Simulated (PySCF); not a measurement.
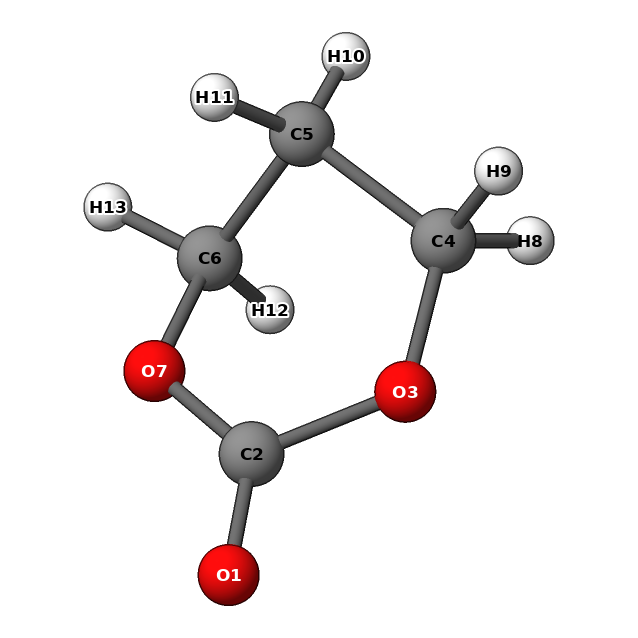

The questions are on isotropic NMR shieldings of the C atoms. Geometry: a frame of a GFN2-xTB molecular-dynamics simulation, not a minimum. Level of theory: GIAO PBE0/pcSseg-1 NMR shielding, non-relativistic, gas phase (PySCF 2.14.0).

Which C atom is the most shielded (lowest chemical shift)?

Answer. C5 (157.6 ppm).

Which C atom is the least shielded (highest chemical shift)?

Answer. C2 (34.4 ppm).

How wide is the range of C shifts?

Answer. 123.2 ppm.

Give the isotropic NMR shieldings of the C atoms atom by atom.

```csv
atom,σ (ppm)
C2,34.4
C4,117.2
C5,157.6
C6,112.8
```

The PBE0/pcSseg-1 NMR shielding run behind this (13 atoms in its input) took 38 s on one thread (processor not recorded).
